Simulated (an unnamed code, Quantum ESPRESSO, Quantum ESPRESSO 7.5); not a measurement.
# The work function of V(110), 5 layers, one monolayer of In on top sites, level by level

How much energy does it take to lift an electron out of V(110), 5 layers, one monolayer of In on top sites, and how far do the settings matter?

Calculated with Quantum ESPRESSO 7.5; plane-wave DFT, PBE, GBRV ultrasoft pseudopotentials (geometry and cross-check by the unnamed code with PAW datasets; geometry under PBE).

## (1) The starting structure

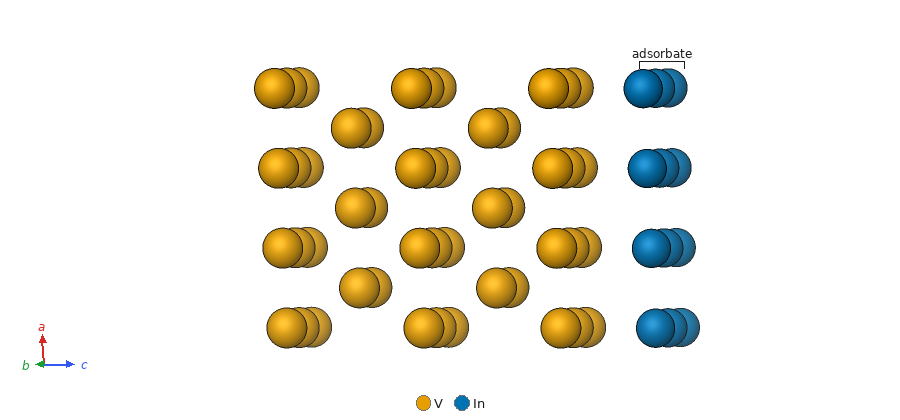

Start, viewed from the side, with the c axis across the page; vanadium orange, indium blue. 3×2×1 cells are drawn. Some periodic images of atoms are drawn too.

The cell holds 6 atoms: 5 V and 1 In. Cell: a = 2.615 Å, b = 2.615 Å, c = 27.542 Å, α = 90.0°, β = 90.0°, γ = 70.5°. It derives from V. Vacuum lies along c.

This run has no spin polarisation, although V can carry a moment. A spin-polarised state was not tried and may lie lower.

## (2) Geometry from the unnamed code

The geometry comes first, from a plane-wave PAW code, so that the later runs on this slab share one structure.

input.yaml reads:

```yaml
crystal:
  lattice:
    - [2.1354624792, -1.51, 0.0]
    - [2.1354624792, 1.51, 0.0]
    - [0.0, 0.0, 27.5418499167]
  atoms:
    - { symbol: V, position: [0.0, 0.0, 0.3013595683] }
    - { symbol: V, position: [0.5, 0.5, 0.3788947551] }
    - { symbol: V, position: [0.0, 0.0, 0.4564299419] }
    - { symbol: V, position: [0.5, 0.5, 0.5339651288] }
    - { symbol: V, position: [0.0, 0.0, 0.6115003156] }
    - { symbol: In, position: [0.0, 0.0, 0.7186100417] }
kpoints:
  mp_grid: { grid: [12, 12, 1] }
hamiltonian:
  xc: pbe
scf:
  occupations: { method: fermi_dirac, width: 0.1 }
  convergence: { dr2_threshold: 1.0e-08 }
efield:
  axis: 3
  dipole_correction: true
  ramp_position: 0.97
  ramp_width: 0.04
relax:
  f_tol: 0.01
  constraints: [{ sites: [0, 1, 2] }]
output:
  write_potential: true
  write_density: true
  volumetric_format: npy
```

The run is started by

```
> dft run input.yaml --threads 4 --pin off --max-ram 8192MiB --backend cpu --events-out ev --progress --plain --runs-dir out
```

Numbers of over 12 decimals in the logs are rounded to 6 here.

The program printed:

```text
Engine: dft, aarch64-unknown-linux-gnu
Pseudopotentials: kind: paw
Pseudopotential: V, paw, valence charge 13, recommended cutoff 420 eV (normal), V.paw
Pseudopotential: In, paw, valence charge 13, recommended cutoff 420 eV (normal), In.paw
Functional definition: PBE
  parameter kappa = 0.804
  parameter beta = 0.066725
  exchange = pbe_x(kappa = kappa, mu = beta*pi^2/3)
  correlation = pbe_c(beta = beta)
Crystal: 6 atoms, lattice volume = 177.620 Å³
Basis set: ecut = 420 eV, 3443 PW (Γ), exchange–correlation on 36×36×384 points (8 copies of the dense FFT grid, shifted against one another)
Bands: 47, of which v1, the nominal top of the filled ones, is band 39 counted from 1 (38 counted from 0)
Symmetry: 4 space group operations
Space group: Cmm2 (ITA 35), of the structure as read, at distance tolerance 5.6e-5 Å
k-points: 43 of 144
Non-local potential: V, projectors of the file, l = 0: 3, l = 1: 2, l = 2: 3, l = 3: 1
Non-local potential: In, projectors of the file, l = 0: 2, l = 1: 2, l = 2: 2, l = 3: 2
PAW form: soft (Blöchl's): semilocal exchange-correlation on the pseudo side does not see the compensation charge
PAW one-centre angular grid: V, 590 points (default); XC on 64 Gauss nodes
PAW one-centre angular grid: In, 590 points (default); XC on 64 Gauss nodes
Initial density: superposition of atomic densities (neutral atoms: chi_scale 0, normalization atom), corrected by the library's trained network
Initial wavefunctions: pseudopotential atomic-orbital guess
Functional: x = pbe(κ = 0.804, μ = 0.219515), c = pbe(β = 0.066725)
SCF iter   1: F=—  HF=-20157.599074 eV  |F-HF|=—  |Δ(HF+E_count)|=         —  Δρ=1.68e-2  dr2=8.21e0  ethr=1.77e-3  p=0.024 e·Å  D=2.41e-2 V/Å  ΔV_dip=-0.66 eV  dr2_dipole=1.09e0  V_vac-E_F(+/−)=4.27/4.94 eV  ⟨swp⟩=8.0  Hψ=8682  notcnv=0
efield: sawtooth ramp at fractional position 0.9700 (set: `efield.ramp_position`, or a place that a band, a saddle search or an elastic batch's reference lends), width 0.0400; the density the first Hamiltonian is built on has a dipole p = 0.024 e·Å; the dipole correction subtracts the counter field D = 2.41e-2 V/Å, which shifts the + side's vacuum level by -0.66 eV against the − side's; the planar-averaged density in the ramp window peaks in size at 2.3e-5 e/Å³
preconditioner: auto → LDOS  [metal: Δε(μ)=0.005 eV  Ē_g=6.547 eV  σ=0.100 eV  W_gap=0.01  n_scr=20 (ndim 8)  ℏωp=17.2 eV  f_vac=0.448  D(μ)=8.47/eV (n_scr^D=76)  β→1.0]
SCF iter   2: F=—  HF=-20157.466295 eV  |F-HF|=—  |Δ(HF+E_count)|=   1.33e-1  Δρ=5.00e-3  dr2=2.80e-1  ethr=1.77e-3  p=0.048 e·Å  D=4.89e-2 V/Å  ΔV_dip=-1.35 eV  dr2_dipole=5.21e-2  V_vac-E_F(+/−)=3.39/4.74 eV  ⟨swp⟩=3.2  Hψ=2726  notcnv=0
SCF iter   3: F=—  HF=-20157.462534 eV  |F-HF|=—  |Δ(HF+E_count)|=   3.76e-3  Δρ=1.37e-3  dr2=9.98e-3  ethr=3.60e-4  p=0.046 e·Å  D=4.64e-2 V/Å  ΔV_dip=-1.28 eV  dr2_dipole=5.56e-4  V_vac-E_F(+/−)=3.52/4.79 eV  ⟨swp⟩=2.1  Hψ=2596  notcnv=0
SCF iter   4: F=—  HF=-20157.461774 eV  |F-HF|=—  |Δ(HF+E_count)|=   7.60e-4  Δρ=3.26e-4  dr2=6.53e-4  ethr=1.28e-5  p=0.045 e·Å  D=4.54e-2 V/Å  ΔV_dip=-1.25 eV  dr2_dipole=1.44e-4  V_vac-E_F(+/−)=3.53/4.78 eV  ⟨swp⟩=2.2  Hψ=2812  notcnv=0
SCF iter   5: F=—  HF=-20157.461820 eV  |F-HF|=—  |Δ(HF+E_count)|=   4.58e-5  Δρ=1.17e-4  dr2=4.35e-5  ethr=8.37e-7  p=0.044 e·Å  D=4.52e-2 V/Å  ΔV_dip=-1.24 eV  dr2_dipole=3.29e-6  V_vac-E_F(+/−)=3.53/4.78 eV  ⟨swp⟩=2.3  Hψ=2719  notcnv=0
SCF iter   6: F=—  HF=-20157.461714 eV  |F-HF|=—  |Δ(HF+E_count)|=   1.06e-4  Δρ=4.13e-5  dr2=5.86e-6  ethr=5.58e-8  p=0.044 e·Å  D=4.50e-2 V/Å  ΔV_dip=-1.24 eV  dr2_dipole=3.41e-7  V_vac-E_F(+/−)=3.54/4.78 eV  ⟨swp⟩=2.4  Hψ=2866  notcnv=0
SCF iter   7: F=—  HF=-20157.461720 eV  |F-HF|=—  |Δ(HF+E_count)|=   6.30e-6  Δρ=1.17e-5  dr2=6.30e-7  ethr=7.51e-9  p=0.044 e·Å  D=4.50e-2 V/Å  ΔV_dip=-1.24 eV  dr2_dipole=1.77e-8  V_vac-E_F(+/−)=3.54/4.78 eV  ⟨swp⟩=2.1  Hψ=2657  notcnv=0
SCF iter   8: F=—  HF=-20157.461720 eV  |F-HF|=—  |Δ(HF+E_count)|=   2.13e-7  Δρ=6.34e-6  dr2=1.33e-7  ethr=8.07e-10  p=0.044 e·Å  D=4.51e-2 V/Å  ΔV_dip=-1.24 eV  dr2_dipole=1.85e-9  V_vac-E_F(+/−)=3.54/4.78 eV  ⟨swp⟩=2.4  Hψ=2993  notcnv=0
SCF iter   9: F=—  HF=-20157.461720 eV  |F-HF|=—  |Δ(HF+E_count)|=   2.88e-8  Δρ=1.90e-6  dr2=1.36e-8  ethr=1.71e-10  p=0.044 e·Å  D=4.51e-2 V/Å  ΔV_dip=-1.24 eV  dr2_dipole=9.56e-11  V_vac-E_F(+/−)=3.54/4.78 eV  ⟨swp⟩=2.2  Hψ=2671  notcnv=0
SCF iter  10: F=-20157.461720 eV  HF=-20157.461720 eV  |F-HF|=2.17e-9  |Δ(HF+E_count)|=   4.15e-9  Δρ=8.01e-7  dr2=1.90e-9  ethr=1.28e-11  p=0.044 e·Å  D=4.51e-2 V/Å  ΔV_dip=-1.24 eV  dr2_dipole=2.21e-10  V_vac-E_F(+/−)=3.54/4.78 eV  ⟨swp⟩=10.2  Hψ=13983  notcnv=0
SCF 1 converged in 10 iterations: F = -20157.461720 eV  dr2 = 1.90e-9
  greatest PAW one-centre occupation: 1.000 electrons in one spin orbital (limit 2), on the V atom at site 1 (counted from 0), in its partial waves of l = 0
relax step   1: F+E_penalty+E_count = -20157.46172044 eV  Δ(F+E_penalty+E_count) = +0.000e0 eV  max|allowed force component| = 3.520e-1 eV/Å  Δτ_max = 0.0000 Å  (10 SCF iters, accepted)
Initial density: handed on by an earlier stage of this run
Initial wavefunctions: those handed on with the density
iter 1 solved again at ethr=2.45e-3 eV; its pass at ethr=3.10e-3 eV (dr2=1.91e0 eV) is discarded
SCF iter   1: F=—  HF=-20157.524941 eV  |F-HF|=—  |Δ(HF+E_count)|=         —  Δρ=1.21e-2  dr2=1.88e0  ethr=2.45e-3  p=0.044 e·Å  D=4.51e-2 V/Å  ΔV_dip=-1.24 eV  dr2_dipole=6.39e-2  V_vac-E_F(+/−)=3.56/4.80 eV  ⟨swp⟩=1.0  Hψ=6676  notcnv=0
efield: sawtooth ramp at fractional position 0.9700 (set: `efield.ramp_position`, or a place that a band, a saddle search or an elastic batch's reference lends), width 0.0400; the density the first Hamiltonian is built on has a dipole p = 0.044 e·Å; the dipole correction subtracts the counter field D = 4.51e-2 V/Å, which shifts the + side's vacuum level by -1.24 eV against the − side's; the planar-averaged density in the ramp window peaks in size at 3.9e-6 e/Å³
preconditioner: auto → LDOS  [metal: Δε(μ)=0.021 eV  Ē_g=6.696 eV  σ=0.100 eV  W_gap=0.05  n_scr=20 (ndim 8)  ℏωp=17.2 eV  f_vac=0.448  D(μ)=8.80/eV (n_scr^D=88)  β→1.0]
SCF iter   2: F=—  HF=-20157.487758 eV  |F-HF|=—  |Δ(HF+E_count)|=   3.72e-2  Δρ=3.29e-3  dr2=7.33e-2  ethr=2.41e-3  p=0.043 e·Å  D=4.37e-2 V/Å  ΔV_dip=-1.20 eV  dr2_dipole=1.85e-3  V_vac-E_F(+/−)=3.57/4.77 eV  ⟨swp⟩=2.1  Hψ=2185  notcnv=0
[...]
SCF iter   6: F=—  HF=-20157.484298 eV  |F-HF|=—  |Δ(HF+E_count)|=   6.55e-5  Δρ=2.28e-5  dr2=1.19e-6  ethr=4.02e-8  p=0.044 e·Å  D=4.43e-2 V/Å  ΔV_dip=-1.22 eV  dr2_dipole=1.88e-11  V_vac-E_F(+/−)=3.55/4.77 eV  ⟨swp⟩=2.2  Hψ=2991  notcnv=0
SCF iter   7: F=—  HF=-20157.484303 eV  |F-HF|=—  |Δ(HF+E_count)|=   5.29e-6  Δρ=7.61e-6  dr2=1.14e-7  ethr=1.53e-9  p=0.043 e·Å  D=4.43e-2 V/Å  ΔV_dip=-1.22 eV  dr2_dipole=3.27e-9  V_vac-E_F(+/−)=3.55/4.77 eV  ⟨swp⟩=2.9  Hψ=3279  notcnv=0
SCF iter   8: F=—  HF=-20157.484303 eV  |F-HF|=—  |Δ(HF+E_count)|=   1.12e-7  Δρ=2.93e-6  dr2=4.20e-8  ethr=1.47e-10  p=0.043 e·Å  D=4.43e-2 V/Å  ΔV_dip=-1.22 eV  dr2_dipole=1.15e-8  V_vac-E_F(+/−)=3.55/4.77 eV  ⟨swp⟩=2.4  Hψ=2999  notcnv=0
SCF iter   9: F=-20157.484303 eV  HF=-20157.484303 eV  |F-HF|=2.91e-10  |Δ(HF+E_count)|=   2.47e-8  Δρ=8.24e-7  dr2=1.77e-9  ethr=1.28e-11  p=0.043 e·Å  D=4.43e-2 V/Å  ΔV_dip=-1.22 eV  dr2_dipole=3.15e-10  V_vac-E_F(+/−)=3.55/4.77 eV  ⟨swp⟩=8.6  Hψ=14046  notcnv=0
SCF 3 converged in 9 iterations: F = -20157.484303 eV  dr2 = 1.77e-9
  greatest PAW one-centre occupation: 1.000 electrons in one spin orbital (limit 2), on the V atom at site 3 (counted from 0), in its partial waves of l = 0
relax step   3: F+E_penalty+E_count = -20157.48430344 eV  Δ(F+E_penalty+E_count) = -4.380e-3 eV  max|allowed force component| = 5.427e-2 eV/Å  Δτ_max = 0.1282 Å  (9 SCF iters, accepted)
SCF iter   1: F=—  HF=-20157.486499 eV  |F-HF|=—  |Δ(HF+E_count)|=         —  Δρ=2.18e-3  dr2=6.41e-2  ethr=9.24e-4  p=0.043 e·Å  D=4.43e-2 V/Å  ΔV_dip=-1.22 eV  dr2_dipole=3.17e-3  V_vac-E_F(+/−)=3.55/4.77 eV  ⟨swp⟩=2.9  Hψ=3735  notcnv=0
efield: sawtooth ramp at fractional position 0.9700 (set: `efield.ramp_position`, or a place that a band, a saddle search or an elastic batch's reference lends), width 0.0400; the density the first Hamiltonian is built on has a dipole p = 0.043 e·Å; the dipole correction subtracts the counter field D = 4.43e-2 V/Å, which shifts the + side's vacuum level by -1.22 eV against the − side's; the planar-averaged density in the ramp window peaks in size at 3.6e-6 e/Å³
preconditioner: auto → LDOS  [metal: Δε(μ)=0.030 eV  Ē_g=6.728 eV  σ=0.100 eV  W_gap=0.07  n_scr=20 (ndim 8)  ℏωp=17.2 eV  f_vac=0.452  D(μ)=9.10/eV (n_scr^D=100)  β→1.0]
SCF iter   2: F=—  HF=-20157.485496 eV  |F-HF|=—  |Δ(HF+E_count)|=   1.00e-3  Δρ=4.20e-4  dr2=1.38e-3  ethr=8.22e-5  p=0.044 e·Å  D=4.48e-2 V/Å  ΔV_dip=-1.23 eV  dr2_dipole=3.62e-4  V_vac-E_F(+/−)=3.54/4.78 eV  ⟨swp⟩=1.4  Hψ=2387  notcnv=0
SCF iter   3: F=—  HF=-20157.485440 eV  |F-HF|=—  |Δ(HF+E_count)|=   5.56e-5  Δρ=2.85e-4  dr2=4.71e-4  ethr=1.78e-6  p=0.044 e·Å  D=4.52e-2 V/Å  ΔV_dip=-1.24 eV  dr2_dipole=2.04e-7  V_vac-E_F(+/−)=3.53/4.77 eV  ⟨swp⟩=3.0  Hψ=3384  notcnv=0
SCF iter   4: F=—  HF=-20157.485377 eV  |F-HF|=—  |Δ(HF+E_count)|=   6.29e-5  Δρ=8.39e-5  dr2=6.62e-5  ethr=6.03e-7  p=0.044 e·Å  D=4.49e-2 V/Å  ΔV_dip=-1.24 eV  dr2_dipole=1.38e-5  V_vac-E_F(+/−)=3.54/4.77 eV  ⟨swp⟩=2.0  Hψ=2639  notcnv=0
SCF iter   5: F=—  HF=-20157.485287 eV  |F-HF|=—  |Δ(HF+E_count)|=   8.99e-5  Δρ=1.97e-5  dr2=3.39e-6  ethr=8.49e-8  p=0.044 e·Å  D=4.49e-2 V/Å  ΔV_dip=-1.24 eV  dr2_dipole=3.42e-7  V_vac-E_F(+/−)=3.54/4.78 eV  ⟨swp⟩=1.8  Hψ=2363  notcnv=0
SCF iter   6: F=—  HF=-20157.485295 eV  |F-HF|=—  |Δ(HF+E_count)|=   7.30e-6  Δρ=4.88e-6  dr2=5.15e-8  ethr=4.35e-9  p=0.044 e·Å  D=4.49e-2 V/Å  ΔV_dip=-1.24 eV  dr2_dipole=1.08e-8  V_vac-E_F(+/−)=3.54/4.78 eV  ⟨swp⟩=2.3  Hψ=2929  notcnv=0
SCF iter   7: F=—  HF=-20157.485295 eV  |F-HF|=—  |Δ(HF+E_count)|=   5.80e-8  Δρ=2.01e-6  dr2=1.68e-8  ethr=1.28e-11  p=0.044 e·Å  D=4.49e-2 V/Å  ΔV_dip=-1.24 eV  dr2_dipole=4.74e-9  V_vac-E_F(+/−)=3.54/4.78 eV  ⟨swp⟩=11.2  Hψ=15687  notcnv=0
SCF iter   8: F=-20157.485295 eV  HF=-20157.485295 eV  |F-HF|=4.44e-10  |Δ(HF+E_count)|=   1.07e-8  Δρ=6.98e-7  dr2=2.93e-9  ethr=1.28e-11  p=0.044 e·Å  D=4.49e-2 V/Å  ΔV_dip=-1.24 eV  dr2_dipole=5.81e-10  V_vac-E_F(+/−)=3.54/4.78 eV  ⟨swp⟩=9.4  Hψ=12190  notcnv=0
SCF 4 converged in 8 iterations: F = -20157.485295 eV  dr2 = 2.93e-9
relax step   4: F+E_penalty+E_count = -20157.48529474 eV  Δ(F+E_penalty+E_count) = -9.913e-4 eV  max|allowed force component| = 3.268e-3 eV/Å  Δτ_max = 0.0397 Å  (8 SCF iters, accepted)
NSCF: frozen V_eff on 43 k-points
the band table was solved once a step of the walk had ended and its energy, with any forces and stress, was formed, with the checks that follow a solve (9901 applications of the Hamiltonian). They found nothing against the state; the energy, forces and stress were not computed again (output.eigenvalues in the input reference)
WARN: The input density's exchange-correlation potential varies sharply where the density is thin. Do not read a vacuum level from v_tot or v_xc, or from such a field of the output density. On a cell that repeats whose density bears no net charge and no dipole along the vacuum's axis use v_es (v_loc + v_h of the components); under efield.dipole_correction with no amplitude use v_es + v_field, which holds any external [...]
SCF converged after 8 iterations
Free energy (F): -20157.485295 eV
Harris-Foulkes:  -20157.485295 eV  (|F-HF|=4.44e-10)
Internal energy: -20157.187626 eV  (E = F + TS)
E sigma→0 (E₀):  -20157.336460 eV
Entropy (-TS):   -0.297669 eV (-49.612 meV/atom)
Fermi energy:    5.929740 eV
Dipole field:    D = 0.044926 V/Å  (p = 0.044099 e·Å, saw-weighted, corrected)
Work function:   Φ+ = 3.5383 eV   Φ− = 4.7756 eV
Levels:          The Fermi level and band energies are counted from a zero that moves with the ramp; work functions are not
--- Per-component energies (eV) ---
  E_band       = -1507.791927
  E_kinetic    = 1923.419848
  E_local      = -112172.523811  (includes V_loc(G=0)·N_el)
  E_nonlocal   = 141.025697
  E_hartree    = 55408.475534
  E_xc         = -867.202079
  E_vxc        = -925.536534  (∫ρ·V_xc dr)
  E_paw        = -9717.397012  (= ΣΔE_a)
  E_vpaw       = -1290.345228  (= ΣTr[D̂ρ^β])
  E_aug_tail   = 0.001349  (compensation charges beyond the density's cutoff)
  E_efield     = 0.000991  (sawtooth field / dipole correction)
  E_vefield    = -0.787799  (∫n·V_field dr)
  E_ewald      = 45127.011858
  E_smearing   = -0.297669  (= −TS)
  E_closure    = -0.000000  (closes the sum)
  Σ components = -20157.485295   (vs F -20157.485295, Δ=0.00e0)
--- Forces (eV/Å), atoms counted from 1 ---
  atom   1  V      0.00000000     0.00000000     0.55101329
  atom   2  V     -0.00000000     0.00000000    -0.34654488
  atom   3  V     -0.00000000     0.00000000    -0.20528522
  atom   4  V     -0.00000000     0.00000000    -0.00117270
  atom   5  V     -0.00000000     0.00000000    -0.00127656
  atom   6  In     0.00000000     0.00000000     0.00326761
  max |Σ_I F_I| component: 1.55e-6 eV/Å
--- Band table (eV; the first three rows and the last of 43) ---
  k-point 0: bands = [... 35 lower, 5.6122, 5.8570, 6.1199, 6.2237, 6.2289, 6.3576, 6.3631, 6.9056, ... 4 higher]
  k-point 1: bands = [... 35 lower, 5.5794, 5.8592, 5.9655, 6.0346, 6.1926, 6.3419, 6.4106, 6.6369, ... 4 higher]
  k-point 2: bands = [... 35 lower, 5.4439, 5.6260, 5.7335, 5.8900, 5.9354, 6.0108, 6.3404, 6.6899, ... 4 higher]
  k-point 42: bands = [... 35 lower, 5.5436, 5.7223, 5.9956, 6.6333, 7.2823, 7.4797, 7.6164, 7.9483, ... 4 higher]
--- Relaxed structure (4 steps of the walk, 4 accepted, 0 SCFs on fresh bases) ---
  F+E_penalty+E_count = -20157.48529474 eV   max|allowed force component| = 3.268e-3 eV/Å
  atoms:
    - { symbol: V, position: [0.0, 0.0, 0.3013595683] }
    - { symbol: V, position: [0.500000, 0.500000, 0.3788947551] }
    - { symbol: V, position: [0.0, 0.0, 0.4564299419] }
    - { symbol: V, position: [0.500000, 0.500000, 0.532506] }
    - { symbol: V, position: [-5.842639757279244e-18, -5.842639757279244e-18, 0.606060] }
    - { symbol: In, position: [-5.112588783380773e-18, -5.112588783380773e-18, 0.713849] }
```

Run time: 54 s. Hardware: 4 threads of Arm Neoverse V1, shared host; peak memory 0.65 GiB; 3.5 min of CPU time.

The steps of the relaxation:

```
step  energy less that of the first step (eV)  largest force component (eV/Å)
   1                                   0.0000                          0.3520
   2                                  -0.0182                          0.1102
   3                                  -0.0226                          0.0543
   4                                  -0.0236                          0.0033
```

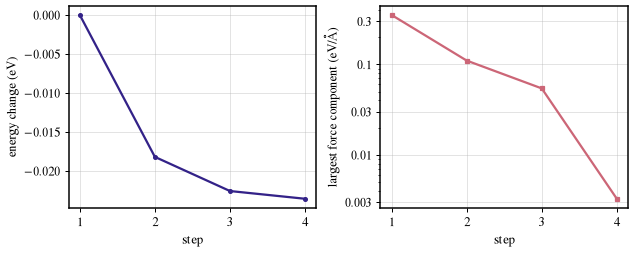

Energy and largest force along the relaxation.

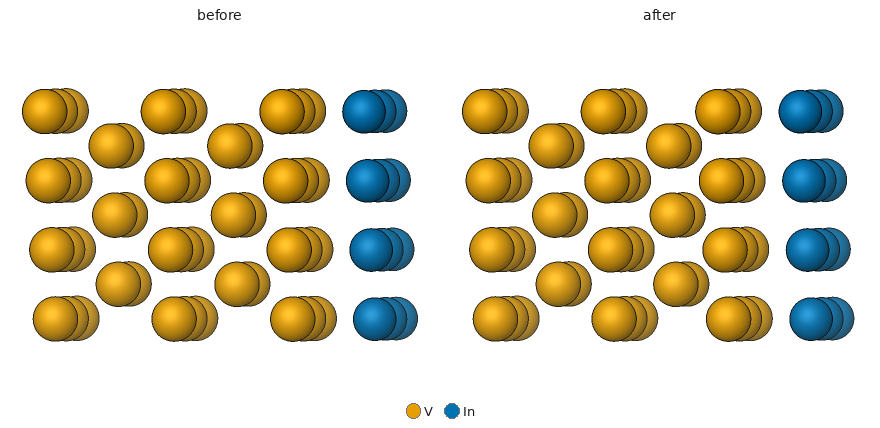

The structure before and after the relaxation, drawn at the same scale.

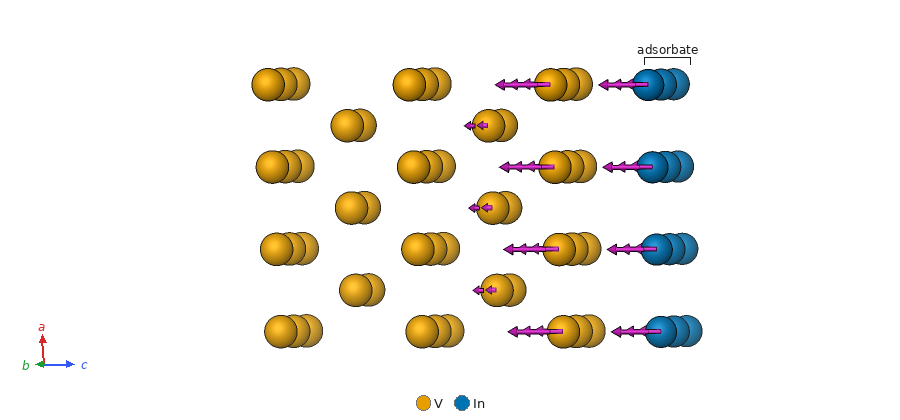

Displacements in the relaxation, exaggerated; the longest in the cell stands for 0.15 Å. 3×2×1 cells are drawn. Some periodic images of atoms are drawn too.

The atoms that moved most (Å):

```
atom     dx     dy      dz  length
  V5  0.000  0.000  -0.150   0.150
 In6  0.000  0.000  -0.131   0.131
  V4  0.000  0.000  -0.040   0.040
```

The relaxation lowers the energy by 4 meV an atom. Held were the atoms numbered 1, 2 and 3; the forces quoted are those on the free ones.

This step gave:

- free energy: -20157.4853 eV
- energy at zero smearing: -20157.3365 eV
- smearing term TS: 0.2977 eV
- Fermi energy: 5.930 eV
- symmetry operations: 4
- work function of the upper face: 3.538 eV
- work function of the lower face: 4.776 eV
- dipole along the normal: 0.04410 e·Å

(Continued in part 2 of 10.)

[Logs are printed without paths, hosts, clocks, repeated set-up lines and the standing remarks that a program may print on its own settings, such as how far it seeks lower states.]

[Hosts, paths, dates, database ids (printed as entryN), source tags and the programs' standing remarks are cut or masked in the printed files.]

[Maps of the electrostatic potential energy from the unnamed code leave out the sawtooth potential of an applied field or a dipole correction, so their vacuum need not be flat; planar profiles and work functions include it.]
